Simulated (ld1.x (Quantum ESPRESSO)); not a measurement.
Run report: Ga, pseudopotential generation

Gallium (Ga, Z = 31), core [Ar], reference valence 3d10 4s0 4p0 (an ion of charge +3), valence charge 13. Level asked for: TM potential, PBE, scalar-relativistic, made with ld1.x (Quantum ESPRESSO) 7.5.

Input:
```
 &input
   title='Ga', zed=31., rel=1, dft='PBE', iswitch=3,
   config='[Ar] 3d10 4s0 4p0 4f-2',
   nld=4, rlderiv=1.80, eminld=-6.0, emaxld=5.0, deld=0.02
 /
 &inputp
   pseudotype=2, tm=.true., lloc=0,
   nlcc=.true., new_core_ps=.true., rcore=0.60,
   file_pseudopw='Ga.UPF', file_wfcaegen='ae.wfc', file_wfcncgen='nc.wfc', file_beta='beta', file_chi='chi'
 /
4
4P  2  1   0.00   0.00  1.50  1.50  0.0
3D  3  2  10.00   0.00  0.65  0.65  0.0
4F  4  3  -2.00   0.10  1.65  1.65  0.0
4S  1  0   0.00   0.00  1.30  1.30  0.0
 &test
   configts(1)='3d10 4s0 4p0'
 /
```

Run as:
```bash
ld1.x < Ga.in > Ga.out
```

Log:
```
     Program LD1 v.7.5
     --------------------------- All-electron run ----------------------------

     Ga
     scalar relativistic calculation

     atomic number is 31.00
     dft =PBE   lsd =0 sic =0 latt =0  beta=0.20 tr2=1.0E-14
     Exchange-correlation= PBE
                           (   1   4   3   4   0   0   0)
     mesh =1205 r(mesh) = 101.09016 a.u. xmin = -7.00 dx = 0.01250
     1 Ry =  13.60569312 eV, c = 137.03599908

     n l     nl                  e(Ry)          e(Ha)          e(eV)
     1 0     1S 1( 2.00)      -754.3982      -377.1991    -10264.1107
     2 0     2S 1( 2.00)       -95.2361       -47.6180     -1295.7528
     2 1     2P 1( 6.00)       -83.2245       -41.6122     -1132.3269
     3 0     3S 1( 2.00)       -13.3595        -6.6797      -181.7652
     3 1     3P 1( 6.00)        -9.7380        -4.8690      -132.4927
     3 2     3D 1(10.00)        -3.8576        -1.9288       -52.4848
     4 0     4S 1( 0.00)        -2.6883        -1.3442       -36.5767
     4 1     4P 1( 0.00)        -1.9994        -0.9997       -27.2035

     final scf error:  6.3E-15 reached in  37 iterations

     Etot =   -3883.609747 Ry,   -1941.804873 Ha,  -52839.202424 eV

     Ekin =    3949.751068 Ry,    1974.875534 Ha,   53739.100950 eV
     Encl =   -9290.041656 Ry,   -4645.020828 Ha, -126397.455873 eV
     Eh   =    1606.127681 Ry,     803.063841 Ha,   21852.480350 eV
     Exc  =    -149.446841 Ry,     -74.723420 Ha,   -2033.327851 eV

     normalization and overlap integrals

     s(1S/1S) =  1.000000  <r> =   0.0486  <r2> =    0.0032  r(max) =   0.0319
     s(2S/2S) =  1.000000  <r> =   0.2178  <r2> =    0.0560  r(max) =   0.1833
     s(2P/2P) =  1.000000  <r> =   0.1907  <r2> =    0.0446  r(max) =   0.1464
     s(3S/3S) =  1.000000  <r> =   0.6519  <r2> =    0.4906  r(max) =   0.5647
     s(3P/3P) =  1.000000  <r> =   0.6787  <r2> =    0.5428  r(max) =   0.5647
     s(3D/3D) =  1.000000  <r> =   0.7873  <r2> =    0.7945  r(max) =   0.5305
     s(4S/4S) =  1.000000  <r> =   1.9570  <r2> =    4.3301  r(max) =   1.7177
     s(4P/4P) =  1.000000  <r> =   2.2779  <r2> =    5.8877  r(max) =   1.9957

     ------------------------ End of All-electron run ------------------------

     --------------------- Generating NC pseudopotential ---------------------

      Generating local pot.: lloc=0, matching radius rcloc =   1.3000

      Computing core charge for nlcc:

       r > 0.60 : true rho core
      Core charge pseudized with two Bessel functions
      Integrated core pseudo-charge :   9.43

      Wfc   4P  rcut= 1.516  Using Troullier-Martins method

      Wfc   3D  rcut= 0.648  Using Troullier-Martins method

      Wfc   4F  rcut= 1.634  Using Troullier-Martins method

     ------------------- End of pseudopotential generation -------------------

     --------------------------- All-electron run ----------------------------

     Ga
     scalar relativistic calculation

     atomic number is 31.00
     dft =PBE   lsd =0 sic =0 latt =0  beta=0.20 tr2=1.0E-14
     Exchange-correlation= PBE
                           (   1   4   3   4   0   0   0)
     mesh =1205 r(mesh) = 101.09016 a.u. xmin = -7.00 dx = 0.01250
     1 Ry =  13.60569312 eV, c = 137.03599908

     n l     nl                  e(Ry)          e(Ha)          e(eV)
     1 0     1S 1( 2.00)      -754.3982      -377.1991    -10264.1107
     2 0     2S 1( 2.00)       -95.2361       -47.6180     -1295.7528
     2 1     2P 1( 6.00)       -83.2245       -41.6122     -1132.3269
     3 0     3S 1( 2.00)       -13.3595        -6.6797      -181.7652
     3 1     3P 1( 6.00)        -9.7380        -4.8690      -132.4927
     3 2     3D 1(10.00)        -3.8576        -1.9288       -52.4848
     4 0     4S 1( 0.00)        -2.6883        -1.3442       -36.5767
     4 1     4P 1( 0.00)        -1.9994        -0.9997       -27.2035

     final scf error:  6.3E-15 reached in  37 iterations

     Etot =   -3883.609747 Ry,   -1941.804873 Ha,  -52839.202424 eV

     Ekin =    3949.751068 Ry,    1974.875534 Ha,   53739.100950 eV
     Encl =   -9290.041656 Ry,   -4645.020828 Ha, -126397.455873 eV
     Eh   =    1606.127681 Ry,     803.063841 Ha,   21852.480350 eV
     Exc  =    -149.446841 Ry,     -74.723420 Ha,   -2033.327851 eV

     normalization and overlap integrals

     s(1S/1S) =  1.000000  <r> =   0.0486  <r2> =    0.0032  r(max) =   0.0319
     s(2S/2S) =  1.000000  <r> =   0.2178  <r2> =    0.0560  r(max) =   0.1833
     s(2P/2P) =  1.000000  <r> =   0.1907  <r2> =    0.0446  r(max) =   0.1464
     s(3S/3S) =  1.000000  <r> =   0.6519  <r2> =    0.4906  r(max) =   0.5647
     s(3P/3P) =  1.000000  <r> =   0.6787  <r2> =    0.5428  r(max) =   0.5647
     s(3D/3D) =  1.000000  <r> =   0.7873  <r2> =    0.7945  r(max) =   0.5305
     s(4S/4S) =  1.000000  <r> =   1.9570  <r2> =    4.3301  r(max) =   1.7177
     s(4P/4P) =  1.000000  <r> =   2.2779  <r2> =    5.8877  r(max) =   1.9957

     ------------------------ End of All-electron run ------------------------

     Computing logarithmic derivative in   1.79460

 %%%%%%%%%%%%%%%%%%%%%%%%%%%%%%%%%%%%%%%%%%%%%%%%%%%%%%%%%%%%%%%%%%%%%%%%%%%%%%
     Error in routine run_pseudo (1):
     Errors in PS-KS equation
 %%%%%%%%%%%%%%%%%%%%%%%%%%%%%%%%%%%%%%%%%%%%%%%%%%%%%%%%%%%%%%%%%%%%%%%%%%%%%%

     stopping ...
```

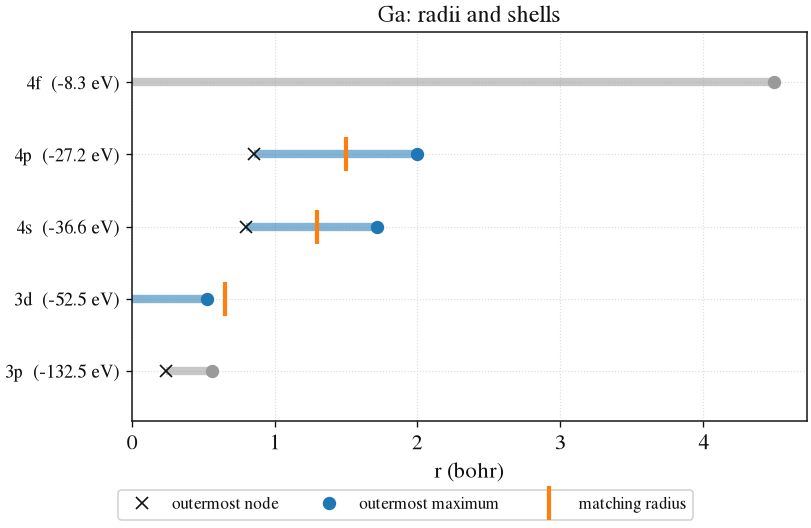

*Outer shells of the all-electron reference atom: each bar runs from the outermost node (or the nucleus) to the outermost maximum of u(r); the tick is the radius chosen for the pseudo-wave. Shells without a tick have no pseudo-wave of their own. Levels, nodes and maxima are from ld1.x, scalar-relativistic.*

- Radii against the shells: 3d: 0.65 bohr, outside the maximum; 4s: 1.30 bohr, between node and maximum; 4p: 1.50 bohr, between node and maximum.

Outcome:

- outcome: ended with an error
- hardware: 1 CPU thread, shared host

What went wrong:

The generator stopped with the message “run_pseudo: Errors in PS-KS equation”. In words: the pseudo-atom solver did not find the valence states with the expected number of nodes, which is the usual sign of a ghost state.

The calculation behind this lasted 0.45 s of wall time on one thread (processor not recorded).
